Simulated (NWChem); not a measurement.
## Single-point calculation, with input and output: C2H4AlCl

The run: single-point calculation of C2H4AlCl. Method and program: PBE/def2-SVP, RKS (NWChem 7.3.0).

A bond length was changed on purpose from its optimised value.

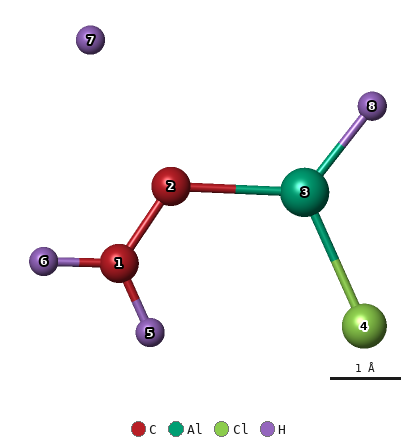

The input geometry (ball-and-stick view, seen on its broad side; atoms are numbered from 1 in the order of the input). Sticks mark near contacts. Bond lengths as drawn: Al–C 1.93 Å, Al–Cl 2.10 Å, Al–H 1.58 Å, C–C 1.34 Å and C–H 1.09 Å.

**Key numbers**

```tsv
quantity	value
outcome	converged
total energy	−780.407781 hartree
basis functions	84
HOMO	−6.12 eV
LUMO	−3.97 eV
dipole moment	1.20 D
hardware	1 thread of Intel Xeon (Sapphire Rapids), 16 GiB of memory available, shared host
wall time	33 s
peak memory	0.14 GiB
```

**The input**
```python
from ase.io import read
from ase.calculators.nwchem import NWChem

molecule = read('mymol.xyz')

calc = NWChem(
    label='mymol',
    theory='dft',
    memory='2200 mb',
    basis='def2-SVP',
    basispar='spherical bse',
    dft={'xc': 'xpbe96 cpbe96', 'mult': '1', 'grid': 'xfine', 'convergence': 'energy 1e-08', 'iterations': '100', 'mulliken': None},
    task='energy',
)
molecule.calc = calc

e = molecule.get_potential_energy()
print(f"E = {e:.6f} eV")
print("dipole (e A):", molecule.get_dipole_moment().round(4))
```

**File mymol.xyz**
```
8
C2H4AlCl energy
C     -1.285929     0.755287    -1.055191
C     -0.469829    -0.069613    -0.394291
Al    -0.645829    -1.985813    -0.531891
Cl    -2.189629    -2.704613    -1.767491
H     -2.081629     0.381787    -1.695591
H     -1.202229     1.838487    -0.991191
H      1.226800     0.936000     0.970800
H      0.262371    -3.048313     0.197009
```

**File mymol.nwi**
```
title "mymol"

permanent_dir mymol

scratch_dir mymol

start mymol

geometry units angstrom nocenter noautosym noautoz
  C  -1.2859290000000001e+00 7.5528700000000004e-01 -1.0551910000000000e+00
  C  -4.6982900000000000e-01 -6.9612999999999994e-02 -3.9429100000000000e-01
  Al -6.4582899999999999e-01 -1.9858130000000001e+00 -5.3189100000000000e-01
  Cl -2.1896290000000000e+00 -2.7046130000000002e+00 -1.7674909999999999e+00
  H  -2.0816290000000000e+00 3.8178699999999999e-01 -1.6955910000000001e+00
  H  -1.2022290000000000e+00 1.8384870000000000e+00 -9.9119100000000004e-01
  H  1.2267999999999999e+00 9.3600000000000005e-01 9.7080000000000000e-01
  H  2.6237100000000002e-01 -3.0483129999999998e+00 1.9700899999999999e-01
end

memory 2200 mb

basis spherical bse noprint
   * library def2-SVP
end

dft
  xc xpbe96 cpbe96
  mult 1
  grid xfine
  convergence energy 1e-08
  iterations 100
  mulliken
end

task dft energy
```

Launch command:
```bash
export ASE_NWCHEM_COMMAND="nwchem PREFIX.nwi > PREFIX.nwo"
python run.py
```

**What the program printed**
```
E = -21235.977379 eV
dipole (e A): [-0.1634  0.1341 -0.1328]
```

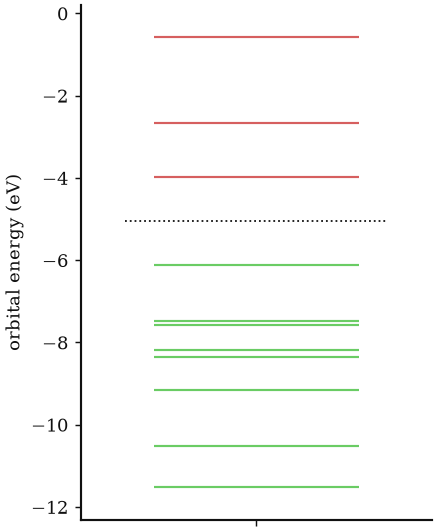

Orbital energies near the frontier; the dotted line parts filled from empty levels, and levels within 0.02 eV of each other stand side by side. Highest filled −6.12 eV, lowest empty −3.97 eV, 2.15 eV apart.
